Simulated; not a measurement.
# Run report: C2H19NO8, geometry relaxation (part 3 of 3)

C2H19NO8 (disordered cell, 30 atoms in the cell); DFT PBE-D3(BJ), scalar-relativistic, plane waves, PAW, no spin polarisation; cutoff 420 eV, 1×1×1 k-mesh, Fermi–Dirac smearing of 0.02 eV. It belongs to a series of runs on one base structure; here: start relaxed.

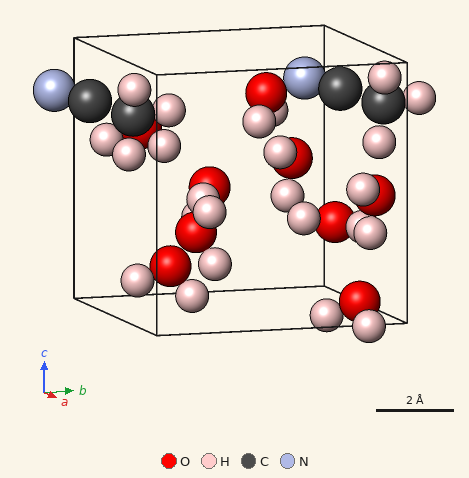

*The geometry at step 11 of the log (spheres-only view of the cell of the calculation, seen slightly off an axis).*

Trajectory as extended XYZ, continued
```
30
Lattice="6.8894 0.0000 0.0000 0.0000 6.8894 0.0000 0.0000 0.0000 6.8894" Properties=species:S:1:pos:R:3:forces:R:3 step=7 energy=-5730.21829
O     6.7172    5.7208    3.3289    0.6255  -0.8394  -0.1878
H     7.0011    5.9112    2.4023   -0.2352  -0.1159   0.2087
H     7.1958    4.8693    3.5176   -0.4074   1.0767  -0.0853
O     1.2015    2.1035    0.9952    0.1198   0.1568   0.0661
H     1.6114    2.6210    0.2802   -0.1537  -0.0261   0.0581
H     0.9899    1.2533    0.5808    0.0416  -0.1201  -0.0192
O     2.6897    2.8114    3.3753   -0.1339  -0.0814  -0.2110
H     2.2975    2.3509    2.5942   -0.0319   0.2449   0.0530
H     3.6136    2.4888    3.3435   -0.0731  -0.0394  -0.1052
O     3.1703    6.0842    2.4068    0.4106  -0.1159  -0.2016
H     4.0141    6.4979    2.1293   -0.2738   0.0789   0.1396
H     3.3694    5.1316    2.4116   -0.1558   0.0471   0.0591
O     5.0178    1.5641    2.2877    3.5047  -0.1216  -0.7796
H     5.9182    1.3806    2.7841   -2.2371   0.5088  -0.7251
H     5.4396    1.7894    1.3803   -1.1417  -0.2356   1.5989
O     6.6220    6.0500    7.2904    0.1589  -0.8875  -0.3958
H     7.4126    6.0272    6.6832   -0.2305  -0.1947   0.3642
H     6.2196    5.1540    7.1177    0.2065   0.8628   0.1251
O     4.8231    3.6833    5.7161    0.2263  -0.0556  -0.0906
H     5.3839    3.4118    4.9617   -0.0403  -0.0157   0.2861
H     4.0570    4.1272    5.3147   -0.0229   0.0260   0.0004
O     0.2605    1.9671    4.6853    0.0358  -0.2287  -0.1053
H     1.0659    2.4540    4.4104    0.2297  -0.0884  -0.1067
H     0.5057    1.0378    4.4984   -0.1265   0.0808   0.0658
C     4.3283    0.3273    5.4213   -0.1607  -0.1634  -0.0534
C     3.1475   -0.4672    5.6532   -0.0565   0.0986  -0.0044
N     2.2198   -1.1431    5.8366   -0.0799   0.0643   0.0358
H     4.7193    0.0693    4.4323    0.0013   0.0240  -0.0885
H     4.1076    1.3966    5.4730   -0.0631   0.0358   0.0358
H     5.0901    0.0703    6.1675    0.0622   0.0231   0.0623
30
Lattice="6.8894 0.0000 0.0000 0.0000 6.8894 0.0000 0.0000 0.0000 6.8894" Properties=species:S:1:pos:R:3:forces:R:3 step=8 energy=-5730.59278
O     6.6959    5.7445    3.3149    0.6144  -0.7798   0.3779
H     6.9402    5.8585    2.3748   -0.1311   0.0824  -0.2250
H     7.2985    5.0103    3.5988   -0.4861   0.8355  -0.1512
O     1.1900    2.1112    0.9980    0.0745   0.0250  -0.1141
H     1.5020    2.6591    0.2556   -0.1306  -0.0590   0.0998
H     1.0350    1.2366    0.5975    0.0267   0.0553   0.1192
O     2.7136    2.8042    3.3374   -0.1671   0.0993   0.0117
H     2.2748    2.4159    2.5480   -0.1166   0.1022  -0.1680
H     3.6123    2.4276    3.2626    0.0934  -0.1213  -0.1167
O     3.1519    6.0669    2.3398    0.2787  -0.1786  -0.0781
H     4.0106    6.4980    2.1646   -0.1078   0.1108   0.0305
H     3.3728    5.1221    2.4235   -0.1395   0.0790   0.0258
O     5.0738    1.4864    2.2564    1.9073   0.7615   0.1294
H     5.8976    1.5479    2.8485   -1.2267  -0.1870  -0.6073
H     5.4461    1.9123    1.4353   -0.5703  -0.4273   0.6583
O     6.6486    6.0183    7.2927   -0.3574  -0.6040  -0.0200
H     7.4301    5.9037    6.7111    0.3219  -0.0751  -0.0080
H     6.1294    5.2047    7.0811    0.1097   0.4290   0.1089
O     4.8515    3.6761    5.7739    0.0586   0.0908  -0.0449
H     5.4361    3.3672    5.0563    0.0594  -0.0328   0.1553
H     4.1199    4.1373    5.3225    0.0862  -0.0945   0.0818
O     0.2894    1.9436    4.6448   -0.1280  -0.1503  -0.0526
H     1.1263    2.3664    4.3623    0.2845   0.0220  -0.1647
H     0.4759    0.9949    4.5081   -0.1265  -0.0504  -0.0025
C     4.3047    0.3258    5.4174   -0.1097  -0.1484  -0.0451
C     3.1315   -0.4783    5.6539   -0.0955   0.0347   0.0177
N     2.2113   -1.1633    5.8408   -0.0206   0.0613  -0.0313
H     4.6883    0.0827    4.4213    0.0150   0.0264  -0.0774
H     4.0748    1.3927    5.4833   -0.0624   0.0342   0.0369
H     5.0774    0.0705    6.1543    0.0456   0.0548   0.0510
30
Lattice="6.8894 0.0000 0.0000 0.0000 6.8894 0.0000 0.0000 0.0000 6.8894" Properties=species:S:1:pos:R:3:forces:R:3 step=9 energy=-5730.86778
O     6.7632    5.8813    3.3908    0.5721  -0.6038  -0.0499
H     6.8869    5.8854    2.4111   -0.1738   0.0874   0.1112
H     7.3837    5.1706    3.6816   -0.3763   0.6880  -0.1032
O     1.1671    2.2249    0.9524    0.0452  -0.0148  -0.1744
H     1.4265    2.7790    0.1937   -0.1192  -0.0719   0.1147
H     1.0613    1.3340    0.5703    0.0380   0.1073   0.0978
O     2.7036    2.8148    3.2788   -0.1937   0.0483  -0.1016
H     2.2430    2.5269    2.4535   -0.0190   0.1239   0.0188
H     3.5851    2.4003    3.1669    0.0753  -0.1053  -0.1043
O     3.2367    6.1074    2.3304    0.2378  -0.2176  -0.0848
H     4.1034    6.5292    2.1746   -0.0918   0.1235   0.0113
H     3.4407    5.1595    2.4208   -0.1308   0.0823   0.0154
O     5.1164    1.5391    2.3090    1.4529   0.6486   0.1136
H     5.9173    1.6115    2.9192   -0.9007  -0.1620  -0.3846
H     5.4903    1.9724    1.5000   -0.4720  -0.3390   0.4462
O     6.5583    5.9249    7.3529   -0.3031  -0.5217   0.0187
H     7.3471    5.8608    6.7722    0.2214  -0.0503   0.0148
H     6.0496    5.1221    7.0820    0.1178   0.3206   0.0853
O     5.0133    3.6469    5.8700   -0.0134   0.1271  -0.0511
H     5.5805    3.2801    5.1639    0.0569  -0.0534   0.1462
H     4.2849    4.0963    5.4009    0.1294  -0.1255   0.0697
O     0.2959    1.8310    4.5531   -0.0782  -0.0655  -0.0518
H     1.1480    2.2223    4.2621    0.2195   0.0610  -0.1512
H     0.4276    0.8760    4.3833   -0.1495  -0.1424  -0.0300
C     4.2294    0.2657    5.4071   -0.0436  -0.1381  -0.0319
C     3.0296   -0.5050    5.6304   -0.0706  -0.0243   0.0352
N     2.0874   -1.1628    5.8074    0.0389   0.0627   0.0011
H     4.6376   -0.0088    4.4270   -0.0083   0.0686  -0.0131
H     4.0175    1.3382    5.4401   -0.0609   0.0336   0.0068
H     4.9782    0.0198    6.1739   -0.0008   0.0520   0.0252
30
Lattice="6.8894 0.0000 0.0000 0.0000 6.8894 0.0000 0.0000 0.0000 6.8894" Properties=species:S:1:pos:R:3:forces:R:3 step=10 energy=-5731.07334
O     6.7818    5.9395    3.4034    0.5923  -0.4469  -0.2397
H     6.8223    5.8806    2.4096   -0.0795   0.0696   0.4044
H     7.4983    5.3314    3.7038   -0.4664   0.5245  -0.1899
O     1.1448    2.2550    0.9400    0.0333  -0.0647  -0.2825
H     1.3470    2.8091    0.1625   -0.1014  -0.1044   0.1580
H     1.0964    1.3478    0.5809    0.0352   0.1872   0.1204
O     2.6935    2.8349    3.2377   -0.1434  -0.0655  -0.1906
H     2.2077    2.6123    2.4022    0.0641   0.1223   0.1300
H     3.5556    2.3802    3.0955    0.0129  -0.0080  -0.0727
O     3.2462    6.0924    2.2450    0.4098  -0.1805   0.0025
H     4.1111    6.5501    2.1839   -0.2329   0.0050  -0.0041
H     3.4755    5.1595    2.4202   -0.1441   0.1804  -0.0448
O     5.1501    1.5930    2.3637    0.4359   0.2607  -0.0066
H     5.9309    1.6766    2.9684   -0.2455  -0.0463   0.0046
H     5.4987    1.9889    1.5395   -0.1993  -0.0958   0.1244
O     6.5403    5.8294    7.3989   -0.1863  -0.3528  -0.0297
H     7.3518    5.7854    6.8460    0.1125  -0.0246   0.0624
H     6.0169    5.0685    7.0480    0.0723   0.1981   0.0926
O     5.0797    3.6765    5.9311   -0.0786  -0.0294  -0.4569
H     5.6577    3.2065    5.2868   -0.0830   0.1277   0.2784
H     4.3470    4.0383    5.3855    0.3579  -0.1881   0.2742
O     0.3036    1.7948    4.4919   -0.0053  -0.1452  -0.0433
H     1.1757    2.1293    4.1752    0.0673   0.0828  -0.0826
H     0.3525    0.8283    4.3100   -0.1074  -0.0270  -0.0317
C     4.2012    0.2652    5.4150   -0.0095  -0.0948  -0.0107
C     3.0095   -0.5173    5.6455   -0.0499  -0.0632   0.0539
N     2.0738   -1.1825    5.8290    0.0405   0.0783  -0.0299
H     4.6126   -0.0021    4.4332   -0.0068   0.0619   0.0197
H     3.9720    1.3351    5.4439   -0.0620   0.0238  -0.0068
H     4.9561    0.0370    6.1833   -0.0308   0.0160  -0.0034
30
Lattice="6.8894 0.0000 0.0000 0.0000 6.8894 0.0000 0.0000 0.0000 6.8894" Properties=species:S:1:pos:R:3:forces:R:3 step=11 energy=-5731.20586
O     6.8329    6.0163    3.4149    0.2112  -0.1913  -0.4723
H     6.8035    5.9058    2.4205   -0.0291   0.0724   0.5071
H     7.5770    5.4524    3.6998   -0.1329   0.1819  -0.0585
O     1.1068    2.2912    0.9003    0.0470  -0.2255  -0.2399
H     1.2514    2.8388    0.1077   -0.0554  -0.0876   0.0838
H     1.1498    1.3693    0.5718   -0.0178   0.3333   0.1251
O     2.6576    2.8552    3.1820   -0.1507  -0.0358  -0.3111
H     2.1641    2.7027    2.3330    0.0955   0.0711   0.2231
H     3.5130    2.3952    3.0050    0.0070   0.0018   0.0225
O     3.2850    6.0984    2.1975    0.2903  -0.0899   0.0063
H     4.1438    6.5676    2.1718   -0.1726  -0.0089  -0.0086
H     3.5114    5.1667    2.3713   -0.0953   0.1110  -0.0209
O     5.1514    1.6568    2.4055   -0.2756   0.0817  -0.0875
H     5.8899    1.7850    3.0374    0.2308  -0.0273   0.2344
H     5.4810    2.0670    1.5891    0.0200   0.0082  -0.1115
O     6.5073    5.7139    7.4633    0.0614  -0.1854  -0.0825
H     7.3402    5.6915    6.9352   -0.0834   0.0231   0.1120
H     5.9921    4.9731    7.0635    0.0524   0.0659   0.0975
O     5.1994    3.5717    5.9989    0.0310   0.0172  -0.5944
H     5.8368    3.1681    5.3586   -0.2299   0.0295   0.3550
H     4.4955    3.9469    5.4264    0.2985  -0.1667   0.2787
O     0.3024    1.7501    4.4556    0.1322   0.0438  -0.1191
H     1.1534    2.1026    4.0918   -0.0355   0.0102   0.0251
H     0.3222    0.7924    4.2030   -0.1188  -0.0084  -0.0093
C     4.1522    0.2554    5.4370    0.0016  -0.0670   0.0060
C     2.9681   -0.5406    5.6648    0.0124  -0.0853   0.0311
N     2.0376   -1.2129    5.8456   -0.0028   0.0425   0.0026
H     4.5727    0.0017    4.4551   -0.0259   0.0529   0.0324
H     3.9034    1.3222    5.4646   -0.0153   0.0135  -0.0065
H     4.9079    0.0393    6.2088   -0.0503   0.0190  -0.0206
30
Lattice="6.8894 0.0000 0.0000 0.0000 6.8894 0.0000 0.0000 0.0000 6.8894" Properties=species:S:1:pos:R:3:forces:R:3 step=12 energy=-5731.28782
O     6.8606    6.0739    3.4322    0.1111  -0.0690  -0.3476
H     6.8128    5.9259    2.4466   -0.0160   0.0471   0.3568
H     7.6192    5.5377    3.7238   -0.0580   0.0880  -0.0247
O     1.0838    2.3350    0.8313    0.0429  -0.2101  -0.1654
H     1.2359    2.8630    0.0277   -0.0432  -0.0540   0.0675
H     1.1266    1.4066    0.5282   -0.0035   0.2581   0.0797
O     2.6090    2.9091    3.1209   -0.1138  -0.0493  -0.2207
H     2.1268    2.7543    2.2682    0.0589   0.0675   0.1644
H     3.4663    2.4453    2.9622    0.0075   0.0123   0.0248
O     3.2866    6.1047    2.2051    0.1895  -0.0504   0.0036
H     4.1444    6.5703    2.1611   -0.1099  -0.0008   0.0010
H     3.5056    5.1710    2.3715   -0.0735   0.0632  -0.0151
O     5.1169    1.7187    2.4140   -0.1598   0.0261  -0.0409
H     5.8616    1.8207    3.0492    0.1072   0.0335   0.1036
H     5.4639    2.1048    1.5923    0.0089   0.0272  -0.0894
O     6.5217    5.6365    7.5155    0.0398  -0.1033  -0.0510
H     7.3573    5.6385    6.9921   -0.0928   0.0022   0.0938
H     6.0325    4.8760    7.1218    0.0617   0.0593   0.0680
O     5.2982    3.4735    6.0392    0.0413  -0.0548  -0.4454
H     5.9276    3.0060    5.4327   -0.1644   0.0677   0.2480
H     4.6300    3.8591    5.4378    0.2105  -0.1112   0.2040
O     0.2777    1.8052    4.4140    0.0746  -0.0110  -0.0506
H     1.1296    2.1511    4.0468    0.0052   0.0821  -0.0198
H     0.2834    0.8466    4.1581   -0.0719  -0.0798   0.0181
C     4.1315    0.2303    5.4512   -0.0147  -0.0308  -0.0095
C     2.9569   -0.5759    5.6916    0.0295  -0.0767   0.0133
N     2.0308   -1.2509    5.8832   -0.0082   0.0348  -0.0080
H     4.5370   -0.0007    4.4584   -0.0302   0.0147   0.0097
H     3.8753    1.2950    5.4961   -0.0171   0.0224   0.0125
H     4.9005    0.0126    6.2068   -0.0119  -0.0053   0.0191
30
Lattice="6.8894 0.0000 0.0000 0.0000 6.8894 0.0000 0.0000 0.0000 6.8894" Properties=species:S:1:pos:R:3:forces:R:3 step=13 energy=-5731.34856
O     6.9174    6.1296    3.4513   -0.0206  -0.0176  -0.2033
H     6.8176    5.9326    2.4819    0.0204   0.0433   0.1876
H     7.6953    5.6195    3.7292    0.0193  -0.0102   0.0100
O     1.0737    2.3233    0.7766    0.0622  -0.0905  -0.2032
H     1.1543    2.8835   -0.0176   -0.0035  -0.1221   0.1248
H     1.1879    1.4094    0.4532   -0.0224   0.2157   0.0702
O     2.5547    2.9750    3.0617   -0.0607   0.0056  -0.0726
H     2.0864    2.8085    2.2075    0.0185   0.0204   0.0320
H     3.4205    2.5198    2.9239    0.0045   0.0128  -0.0037
O     3.2896    6.1352    2.1869    0.0942  -0.0136   0.0300
H     4.1592    6.5774    2.1901   -0.0771  -0.0084  -0.0429
H     3.4641    5.1940    2.3602   -0.0298   0.0292  -0.0090
O     5.0753    1.8217    2.3912    0.0492   0.0479   0.0261
H     5.8330    1.9215    3.0197   -0.0317  -0.0190  -0.0222
H     5.4230    2.1758    1.5525   -0.0358  -0.0236  -0.0034
O     6.5128    5.5578    7.5864    0.0097  -0.1290  -0.0362
H     7.3526    5.6003    7.0727   -0.1042  -0.0220   0.0510
H     6.0753    4.7595    7.2047    0.0748   0.1294   0.0526
O     5.4093    3.3557    6.0681    0.0077  -0.0300  -0.1603
H     6.0340    2.8563    5.4826   -0.0920   0.0527   0.0565
H     4.7853    3.7807    5.4522    0.1278  -0.0726   0.1006
O     0.2632    1.8456    4.3541    0.0374  -0.0234   0.0053
H     1.1017    2.2069    3.9702    0.0498   0.0872   0.0089
H     0.2825    0.8791    4.1206   -0.0896  -0.0455  -0.0427
C     4.1000    0.1894    5.4845   -0.0091   0.0188  -0.0347
C     2.9293   -0.6203    5.7303    0.0558  -0.0442   0.0026
N     2.0012   -1.2908    5.9267   -0.0315   0.0171   0.0033
H     4.4798   -0.0065    4.4737   -0.0272   0.0096   0.0310
H     3.8463    1.2541    5.5677    0.0054  -0.0090   0.0225
H     4.8847   -0.0506    6.2166   -0.0010  -0.0096   0.0200
30
Lattice="6.8894 0.0000 0.0000 0.0000 6.8894 0.0000 0.0000 0.0000 6.8894" Properties=species:S:1:pos:R:3:forces:R:3 step=14 energy=-5731.34857
O     6.9174    6.1296    3.4513   -0.0206  -0.0169  -0.2029
H     6.8176    5.9326    2.4819    0.0202   0.0435   0.1877
H     7.6953    5.6195    3.7292    0.0202  -0.0100   0.0102
O     1.0737    2.3233    0.7766    0.0620  -0.0913  -0.2043
H     1.1543    2.8835   -0.0176   -0.0043  -0.1217   0.1241
H     1.1879    1.4094    0.4532   -0.0217   0.2161   0.0701
O     2.5547    2.9750    3.0617   -0.0608   0.0059  -0.0727
H     2.0864    2.8085    2.2075    0.0185   0.0203   0.0318
H     3.4205    2.5198    2.9239    0.0041   0.0132  -0.0034
O     3.2896    6.1352    2.1869    0.0943  -0.0130   0.0300
H     4.1592    6.5774    2.1901   -0.0768  -0.0082  -0.0426
H     3.4641    5.1940    2.3602   -0.0300   0.0292  -0.0090
O     5.0753    1.8217    2.3912    0.0494   0.0484   0.0266
H     5.8330    1.9215    3.0197   -0.0323  -0.0189  -0.0226
H     5.4230    2.1758    1.5525   -0.0360  -0.0233  -0.0036
O     6.5128    5.5578    7.5864    0.0098  -0.1297  -0.0357
H     7.3526    5.6003    7.0727   -0.1043  -0.0219   0.0511
H     6.0753    4.7595    7.2047    0.0749   0.1289   0.0526
O     5.4093    3.3557    6.0681    0.0072  -0.0299  -0.1587
H     6.0340    2.8563    5.4826   -0.0907   0.0514   0.0556
H     4.7853    3.7807    5.4522    0.1281  -0.0721   0.1005
O     0.2632    1.8456    4.3541    0.0378  -0.0239   0.0050
H     1.1017    2.2069    3.9702    0.0497   0.0874   0.0086
H     0.2825    0.8791    4.1206   -0.0895  -0.0451  -0.0427
C     4.1000    0.1894    5.4845   -0.0087   0.0192  -0.0355
C     2.9293   -0.6203    5.7303    0.0552  -0.0448   0.0027
N     2.0012   -1.2908    5.9267   -0.0326   0.0167   0.0032
H     4.4798   -0.0065    4.4737   -0.0275   0.0097   0.0318
H     3.8463    1.2541    5.5677    0.0056  -0.0096   0.0224
H     4.8847   -0.0506    6.2166   -0.0011  -0.0094   0.0196
```

Summary

- outcome: converged
- electrons treated: 80
- free energy: −5731.3486 eV
- Fermi energy: −0.369 eV
- final volume: 327.00 Å³
- largest force (length of the vector) at the end: 0.232 eV/Å
- hardware: 1 thread of Intel Xeon (Sapphire Rapids), 16 GiB of memory available, shared host
- wall time: 23 s
- peak memory: 0.43 GiB

Notes

The input asks for low accuracy. The k-point mesh may be coarse for a cell of this size, so the results may not be converged.
